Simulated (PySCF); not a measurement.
# C₆H₉NO: runs on many settings, part 2 of 2

PySCF 2.14.0. Atoms count from 0. Earlier steps stand in the parts before.

## Step 4: NMR shieldings: mPW1PW91/pcSseg-1

What the job is given:

```
{"job": {"kind": "nmr", "xc": "mPW1PW91", "basis": "pcSseg-1", "pop": false, "scf": {"guess": "atom", "damp": 0.2}}, "charge": 0, "multiplicity": 1}
C     -3.459906    -0.063559     0.275150
C     -2.184375    -0.225588     0.572605
C     -1.115429     0.774769     0.257490
N      0.042691     0.153179    -0.346560
C      1.282301     0.232547     0.201020
O      1.506359     0.849237     1.224571
C      2.327084    -0.493773    -0.565470
C      3.584682    -0.514941    -0.151651
H     -3.814537     0.820932    -0.228965
H     -4.205646    -0.794783     0.535360
H     -1.841392    -1.115961     1.082572
H     -0.752143     1.238188     1.182131
H     -1.509568     1.559414    -0.398692
H     -0.104085    -0.376159    -1.191133
H      2.014775    -0.999466    -1.469224
H      3.858976     0.002745     0.753117
H      4.363213    -1.034752    -0.683372
```

Method: GIAO mPW1PW91/pcSseg-1 NMR shielding, non-relativistic, gas phase.

Output:

```text
damping 0.20 in the first 6 cycles
final grid: 137800 points
cycle   1  E = -363.4571545868  dE =  2.426e+00  |g| = 1.335e+00  |ddm| = 3.882e+00
cycle   2  E = -363.6573026334  dE = -2.001e-01  |g| = 1.019e+00  |ddm| = 1.980e+00
cycle   3  E = -363.6704350334  dE = -1.313e-02  |g| = 1.064e+00  |ddm| = 1.670e+00
cycle   4  E = -363.4456150280  dE =  2.248e-01  |g| = 1.476e+00  |ddm| = 2.089e+00
cycle   5  E = -363.2432282963  dE =  2.024e-01  |g| = 1.883e+00  |ddm| = 2.549e+00
cycle   6  E = -358.6168018409  dE =  4.626e+00  |g| = 3.963e+00  |ddm| = 7.346e+00
cycle   7  E = -337.6426536025  dE =  2.097e+01  |g| = 9.984e+00  |ddm| = 1.544e+01
cycle   8  E = -361.2680569577  dE = -2.363e+01  |g| = 3.773e+00  |ddm| = 1.410e+01
cycle   9  E = -363.0199804572  dE = -1.752e+00  |g| = 1.850e+00  |ddm| = 1.359e+00
cycle  10  E = -363.6312278477  dE = -6.112e-01  |g| = 1.058e+00  |ddm| = 1.822e+00
cycle  11  E = -363.8556645361  dE = -2.244e-01  |g| = 2.412e-01  |ddm| = 9.466e-01
cycle  12  E = -363.8636465639  dE = -7.982e-03  |g| = 1.545e-01  |ddm| = 2.858e-01
cycle  13  E = -363.8692949089  dE = -5.648e-03  |g| = 2.896e-02  |ddm| = 1.225e-01
cycle  14  E = -363.8694577858  dE = -1.629e-04  |g| = 1.145e-02  |ddm| = 2.525e-02
cycle  15  E = -363.8694850121  dE = -2.723e-05  |g| = 3.964e-03  |ddm| = 1.263e-02
cycle  16  E = -363.8694881217  dE = -3.110e-06  |g| = 9.263e-04  |ddm| = 3.381e-03
cycle  17  E = -363.8694883011  dE = -1.794e-07  |g| = 2.910e-04  |ddm| = 8.305e-04
cycle  18  E = -363.8694883201  dE = -1.901e-08  |g| = 1.233e-04  |ddm| = 3.354e-04
cycle  19  E = -363.8694883237  dE = -3.664e-09  |g| = 1.872e-05  |ddm| = 1.211e-04
cycle  20  E = -363.8694883238  dE = -7.412e-11  |g| = 8.055e-06  |ddm| = 2.485e-05
converged SCF energy = -363.8694883238

GIAO shielding tensors (ppm)
atom      isotropic    diamagn.    paramagn.     s11        s22        s33       span
  0 C       63.304     252.675    -189.371    -51.660     79.959    161.613    213.273
  1 C       39.234     256.341    -217.107    -81.329     50.731    148.300    229.629
  2 C      140.130     245.373    -105.244    112.945    145.669    161.774     48.829
  3 N      128.164     331.164    -203.000     36.647    141.603    206.241    169.593
  4 C       21.079     246.653    -225.574    -68.983     37.619     94.601    163.584
  5 O      -32.821     402.784    -435.604   -319.643   -170.331    391.512    711.155
  6 C       49.303     258.405    -209.102    -63.921     72.270    139.559    203.480
  7 C       48.221     250.576    -202.355    -75.350     44.570    175.442    250.792
  8 H       26.257      30.392      -4.135     22.698     25.873     30.201      7.503
  9 H       26.376      28.246      -1.871     23.252     25.601     30.274      7.022
 10 H       25.752      32.710      -6.957     23.235     24.884     29.138      5.903
 11 H       26.237      31.113      -4.877     21.625     27.424     29.661      8.036
 12 H       28.520      31.697      -3.177     23.520     28.236     33.805     10.285
 13 H       27.131      37.706     -10.575     21.627     29.678     30.088      8.461
 14 H       25.866      32.589      -6.722     23.181     24.300     30.117      6.937
 15 H       24.808      30.097      -5.289     21.560     23.858     29.006      7.446
 16 H       25.710      26.992      -1.282     22.887     25.522     28.722      5.835
```

It took 41 s on 1 thread of Arm Neoverse V1, shared host; peak memory 0.77 GiB.

The references, computed at this level on geometries of the same kind, shield at (ppm): 1H TMS 31.77, 13C TMS 186.1, 15N NH3 266.3, 17O H2O 334.9. Their shielding less the atom's gives the shift. The references are single molecules in the gas phase, so shifts against H2O, NH3, PH3, H3PO4 or CFCl3 are not on the usual liquid scales and can be off by tens of ppm. Atoms listed in one row are averaged.

```tsv
atoms	environment	σ (ppm)	δ (ppm)
C4	amide carbonyl carbon	21.1	165.0
C1	alkene CH	39.2	146.8
C7	β carbon of a C=C–C=O unit	48.2	137.8
C6	α carbon of a C=C–C=O unit	49.3	136.8
C0	terminal =CH2 carbon	63.3	122.8
C2	allylic sp3 CH2 bonded to N	140.1	45.9
H15	hydrogen on a β carbon of a C=C–C=O unit	24.81	6.96
H16	hydrogen on a β carbon of a C=C–C=O unit	25.71	6.06
H10	hydrogen on an alkene CH	25.75	6.01
H14	hydrogen on an α carbon of a C=C–C=O unit	25.87	5.90
H8	hydrogen on a terminal =CH2 carbon	26.26	5.51
H9	hydrogen on a terminal =CH2 carbon	26.38	5.39
H13	hydrogen on an amide-type nitrogen	27.13	4.64
H11, H12	hydrogen on an allylic sp3 CH2 bonded to N	27.38	4.39
N3	amide-type nitrogen	128.2	138.1
O5	amide-type carbonyl oxygen	-32.8	367.7
```

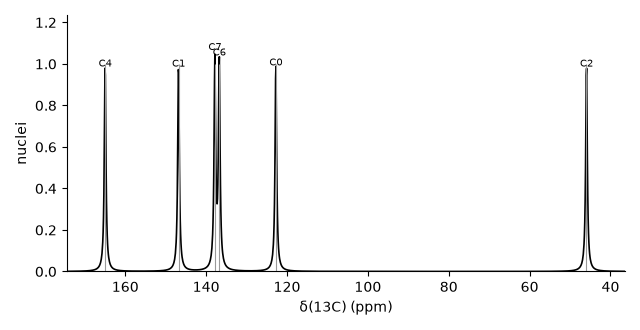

13C lines at the computed shifts, without couplings. Lines are broadened to a width of 0.48 ppm (Lorentzian).

## Step 5: Ultraviolet spectrum: mPW1PW91/def2-SVPD

What the job is given:

```
{"job": {"kind": "uv", "xc": "mPW1PW91", "basis": "def2-SVPD", "nstates": 6, "ntriplets": 0, "tda": false, "scf": {"max_cycle": 74}}, "charge": 0, "multiplicity": 1}
C     -6.539222    -0.120127     0.520034
C     -4.128469    -0.426361     1.082223
C     -2.108161     1.464313     0.486656
N      0.080686     0.289508    -0.654998
C      2.423549     0.439514     0.379928
O      2.847019     1.605058     2.314439
C      4.398189    -0.933231    -1.068738
C      6.775049    -0.973238    -0.286620
H     -7.209475     1.551561    -0.432744
H     -7.948671    -1.502140     1.011830
H     -3.480231    -2.109166     2.046061
H     -1.421550     2.340175     2.234228
H     -2.853084     2.947292    -0.753528
H     -0.196721    -0.710941    -2.251241
H      3.807925    -1.888991    -2.776833
H      7.293465     0.005188     1.423391
H      8.246473    -1.955681    -1.291573
```

With the program's defaults for keys left out, this is: TDDFT mPW1PW91/def2-SVPD, vertical, gas phase, core orbitals frozen in the response.

Output:

```text
final grid: 137800 points
cycle   1  E = -358.9398914869  dE =  1.737e-01  |g| = 2.044e+00  |ddm| = 3.334e+00
cycle   2  E = -320.4956523576  dE =  3.844e+01  |g| = 6.635e+00  |ddm| = 7.147e+00
cycle   3  E = -353.0179103505  dE = -3.252e+01  |g| = 3.819e+00  |ddm| = 5.699e+00
cycle   4  E = -350.6810197872  dE =  2.337e+00  |g| = 4.104e+00  |ddm| = 4.964e+00
cycle   5  E = -358.8767109643  dE = -8.196e+00  |g| = 1.905e+00  |ddm| = 3.450e+00
cycle   6  E = -348.1545184566  dE =  1.072e+01  |g| = 4.081e+00  |ddm| = 4.237e+00
cycle   7  E = -358.1115967924  dE = -9.957e+00  |g| = 2.418e+00  |ddm| = 3.423e+00
cycle   8  E = -359.1038355444  dE = -9.922e-01  |g| = 1.928e+00  |ddm| = 2.666e+00
cycle   9  E = -359.0247484483  dE =  7.909e-02  |g| = 2.094e+00  |ddm| = 2.012e+00
cycle  10  E = -358.9382996531  dE =  8.645e-02  |g| = 2.197e+00  |ddm| = 1.883e+00
[... 54 cycles left out ...]
cycle  65  E = -360.8763458793  dE = -1.081e-05  |g| = 5.311e-04  |ddm| = 1.043e-02
cycle  66  E = -360.8763465697  dE = -6.904e-07  |g| = 8.497e-04  |ddm| = 1.210e-02
cycle  67  E = -360.8763460111  dE =  5.586e-07  |g| = 1.015e-03  |ddm| = 8.312e-03
cycle  68  E = -360.8763465360  dE = -5.248e-07  |g| = 3.950e-04  |ddm| = 2.182e-03
cycle  69  E = -360.8763462383  dE =  2.977e-07  |g| = 1.237e-03  |ddm| = 2.880e-03
cycle  70  E = -360.8763468801  dE = -6.418e-07  |g| = 5.831e-04  |ddm| = 4.818e-03
cycle  71  E = -360.8763464642  dE =  4.158e-07  |g| = 7.056e-04  |ddm| = 7.622e-03
cycle  72  E = -360.8763467467  dE = -2.825e-07  |g| = 5.365e-04  |ddm| = 2.907e-03
cycle  73  E = -360.8763468675  dE = -1.207e-07  |g| = 3.392e-04  |ddm| = 1.145e-03
cycle  74  E = -360.8763469792  dE = -1.118e-07  |g| = 3.131e-04  |ddm| = 1.774e-03
SCF not converged, last energy = -360.8763469792
```

Run time: 80 s. Hardware: 1 thread of Arm Neoverse V1, shared host; peak memory 0.8 GiB.

**What went wrong.** All coordinates were scaled by 1.89, as when Å and bohr are mixed up; on that geometry the gradient is still 3.1e-04 after 74 cycles. The remedy is to restore the coordinates. Numbers printed on the way are no properties of the molecule.

## Step 6: TDDFT and polarisability: HSE06/STO-3G

What the job is given:

```
{"job": {"kind": "uv", "xc": "HSE06", "basis": "STO-3G", "nstates": 3, "ntriplets": 0, "tda": false}, "charge": 0, "multiplicity": 1}
C     -3.459906    -0.063559     0.275150
C     -2.184375    -0.225588     0.572605
C     -1.115429     0.774769     0.257490
N      0.042691     0.153179    -0.346560
C      1.282301     0.232547     0.201020
O      1.506359     0.849237     1.224571
C      2.327084    -0.493773    -0.565470
C      3.584682    -0.514941    -0.151651
H     -3.814537     0.820932    -0.228965
H     -4.205646    -0.794783     0.535360
H     -1.841392    -1.115961     1.082572
H     -0.752143     1.238188     1.182131
H     -1.509568     1.559414    -0.398692
H     -0.104085    -0.376159    -1.191133
H      2.014775    -0.999466    -1.469224
H      3.858976     0.002745     0.753117
H      4.363213    -1.034752    -0.683372
```

Method: TDDFT HSE06/STO-3G, vertical, gas phase, core orbitals frozen in the response.

Output:

```text
coarse grid: 14248 points
cycle   1  E = -358.8655535259  dE =  1.500e+00  |g| = 6.775e-01  |ddm| = 5.502e+00
cycle   2  E = -358.0443828183  dE =  8.212e-01  |g| = 1.865e+00  |ddm| = 3.151e+00
cycle   3  E = -359.0274679630  dE = -9.831e-01  |g| = 1.586e-01  |ddm| = 2.378e+00
cycle   4  E = -359.0319041220  dE = -4.436e-03  |g| = 1.003e-01  |ddm| = 2.933e-01
cycle   5  E = -359.0349378114  dE = -3.034e-03  |g| = 1.634e-02  |ddm| = 1.299e-01
cycle   6  E = -359.0350162705  dE = -7.846e-05  |g| = 6.998e-03  |ddm| = 2.399e-02
cycle   7  E = -359.0350271622  dE = -1.089e-05  |g| = 3.354e-03  |ddm| = 9.262e-03
cycle   8  E = -359.0350307803  dE = -3.618e-06  |g| = 1.927e-04  |ddm| = 4.534e-03
final grid: 137800 points
cycle   9  E = -358.9927287722  dE = -1.279e-05  |g| = 3.013e-03  |ddm| = 1.486e-02
cycle  10  E = -358.9927224922  dE =  6.280e-06  |g| = 5.423e-03  |ddm| = 1.108e-02
cycle  11  E = -358.9927313560  dE = -8.864e-06  |g| = 1.077e-03  |ddm| = 8.203e-03
cycle  12  E = -358.9927316438  dE = -2.877e-07  |g| = 1.946e-04  |ddm| = 1.404e-03
cycle  13  E = -358.9927316546  dE = -1.084e-08  |g| = 5.831e-05  |ddm| = 2.927e-04
cycle  14  E = -358.9927316556  dE = -9.420e-10  |g| = 1.932e-05  |ddm| = 8.285e-05
converged SCF energy = -358.9927316556

Static polarisability (au): isotropic 41.498, principal 20.016 31.279 73.200

Singlet excitations
state   eV       nm        f      main configurations
  1   4.1036    302.1   0.00048   H->L 0.97
  2   5.9337    208.9   0.02346   H-1->L 0.79, H->L+1 0.17
  3   6.3012    196.8   0.08278   H->L+1 0.82, H-1->L 0.15
```

Wall time 10 s (1 thread of Arm Neoverse V1, shared host); peak memory 0.41 GiB.

Frontier orbitals and where they lie:

```tsv
orbital	eV	atoms
HOMO−3	-5.83	C0 39 %, C1 37 %, C7 7 %
HOMO−2	-5.60	C7 37 %, C6 31 %, C0 8 %
HOMO−1	-3.92	N3 54 %, O5 36 %
HOMO	-3.43	O5 82 %, C6 8 %, N3 6 %
LUMO	1.88	C7 40 %, C6 24 %, O5 17 %
LUMO+1	2.98	C0 48 %, C1 45 %
LUMO+2	5.67	C4 37 %, C6 26 %, O5 18 %
```

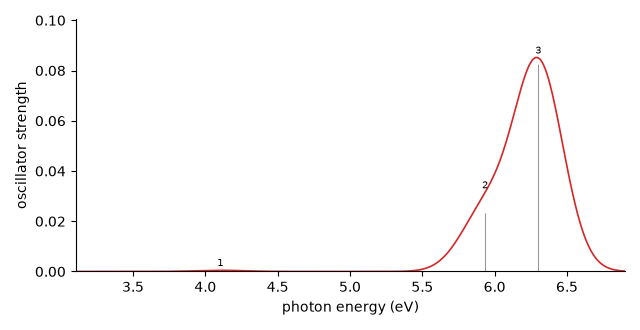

Absorption spectrum from the 3 singlet states computed; above the last one it falls off for lack of states. Lines are broadened to a width of 0.40 eV (Gaussian).

Ground-state properties from the same run:

```tsv
property	computed
dipole moment (D)	2.43
polarisability (Å³)	6.15
HOMO–LUMO gap (eV)	5.31
−ε(HOMO) (eV)	3.43
```

## Step 7: Comparing the runs: spin-spin couplings

Couplings (Hz), each a mean over the pairs like the one named, with basis size and wall time:

```tsv
run	C7–H15	C7–H16	C0–H9	C1–H10	C0–H8	C6–H14	C2–H11	functions	time
HCTH407/6-31++G**	166.5	159.7	159.5	159.4	158.3	153.2	148.4	198	57 s
OLYP/pcSseg-0	169.0	169.8	168.0	166.9	161.3	163.9	140.0	90	15 s
```

## Step 8: Summary of results

What follows sums up all 2 parts.

| quantity | value |
| --- | --- |
| largest coupling of the table (HCTH407/6-31++G**) | 1J(C,H) C7–H15, 166.5 Hz |
| 13C shifts against TMS (mPW1PW91/pcSseg-1) | 165.0, 146.8, 137.8, 136.8, 122.8, 45.9 ppm |
| 1H shifts against TMS (mPW1PW91/pcSseg-1, means over atoms taken as alike) | 6.96, 6.06, 6.01, 5.90, 5.51, 5.39, 4.64, 4.39 ppm |
| 15N shifts against NH3 (mPW1PW91/pcSseg-1) | 138.1 ppm |
| 17O shifts against H2O (mPW1PW91/pcSseg-1) | 367.7 ppm |
| lowest singlet (HSE06/STO-3G) | 4.10 eV (302 nm), f = 0.000 |
| brightest single state of those computed | state 3, 6.30 eV, f = 0.083 |
| range of J(C7,H15), mean over like pairs | 166.5 to 169.0 Hz |
| property runs in this session | 5, of which 1 failed and 1 gave unsound results |

In words: Single values in the summary come from the first run of each kind that ended normally (HCTH407/6-31++G**; mPW1PW91/pcSseg-1; HSE06/STO-3G), which need not be the best level. A minimal basis gives no usable values, so read them as a test of settings alone. In the run at HCTH407/6-31++G**, the largest coupling of the table is C7–H15, 166.5 Hz, of which the Fermi-contact term gives 166.0 Hz. Couplings across rotatable bonds belong to this one conformer; where others are populated, the observed values are averages. At mPW1PW91/pcSseg-1: Shielding is most anisotropic at O5 (span 711 ppm, paramagnetic term -436 ppm). The lowest singlet, at 4.10 eV, is HOMO→LUMO 0.97 and is dark; of the 3 states computed, the strongest absorption comes from state 3 at 6.30 eV (the last computed, so partners may be missing). States above −ε(HOMO) lie where TDDFT describes them poorly and they hang on the basis; the brightest is among them. The coupling C7–H15, as a mean over pairs of its kind, runs from 166.5 Hz (HCTH407/6-31++G**) to 169.0 Hz (OLYP/pcSseg-0). Couplings from bases without tight functions are rough.
